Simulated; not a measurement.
# Charge states of N_S in ZnS

N on an S site (N_S) in ZnS (F4̄3m), in a supercell of 64 atoms, by LDA. Formation energies are given with chemical potentials of the pure elements. For S that is the S-rich limit. Other conditions shift all charge states alike, by an amount that depends on the compounds of N too. The solid line is the lowest formation energy, dotted lines continue each charge state, and the slope is the charge.

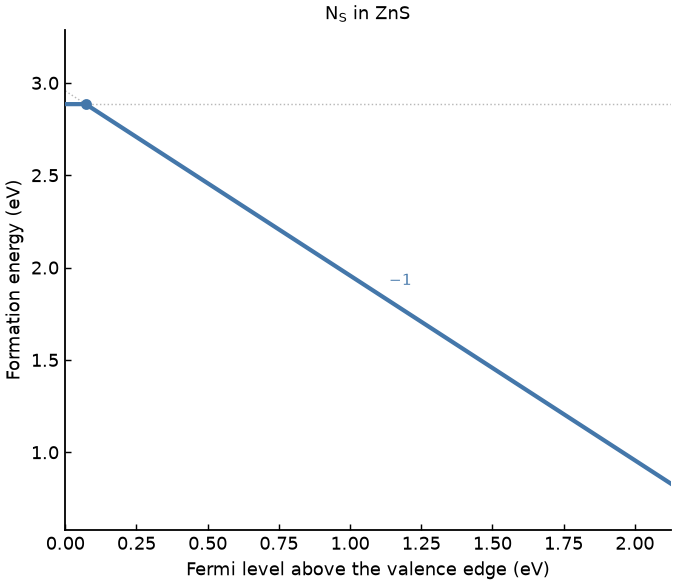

As the Fermi level rises through the gap, the lowest state goes 0 → −1. The transition level is ε(0/−1) = 0.07 eV above the valence edge. ε(0/−1) lies so close to a band edge that a cell of 64 atoms can't tell it from a shallow level.

Charge states from 0 to −1 were run. Charged states carry corrections for the periodic images and the potential's zero, of up to 0.29 eV. LDA gives a gap of 2.13 eV, probably less than the measured one, and it can misplace deep levels by several tenths of an eV. The chemical potential of N is that of the pure element; where a compound with the host's elements holds it more firmly, the true limit is lower, which raises all these energies alike and leaves the levels alone.

Unless a measurement is named, the values are calculated.

Measured cost of this study's runs, whether or not they are used above, all on 8 threads of Arm Neoverse V2, shared host:

| run | level | formula | atoms | charge | k-mesh | cutoff | wall time |
| --- | --- | --- | --- | --- | --- | --- | --- |
| relaxation of atoms | LDA, spin-polarised | Zn32S31N | 64 | 0 | 1×1×1 | 420 eV | 60 s |
| relaxation of atoms | LDA | Zn32S31N | 64 | -1 | 1×1×1 | 420 eV | 30 s |
| SCF and bands | LDA | ZnS | 8 | 0 | 2×2×2 | 420 eV | 3.8 s |
| SCF and fields at the nuclei | LDA, spin-polarised | Zn32S31N | 64 | 0 | 2×2×2 | 420 eV | 3.3 min |
| SCF | LDA | Zn32S31N | 64 | -1 | 2×2×2 | 420 eV | 79 s |
| SCF | LDA, spin-polarised | Zn32S31N | 64 | 0 | 2×2×2 | 420 eV | 2.9 min |
| SCF and bands | LDA | ZnS | 8 | 0 | 4×4×4 | 420 eV | 4.5 s |
| place-levels (post-processing) | LDA | Zn32S31N | 64 | 0 | – | – | 0.2 s |

Each time is that of one step. Some steps read the files of earlier runs, which need not all be listed here.
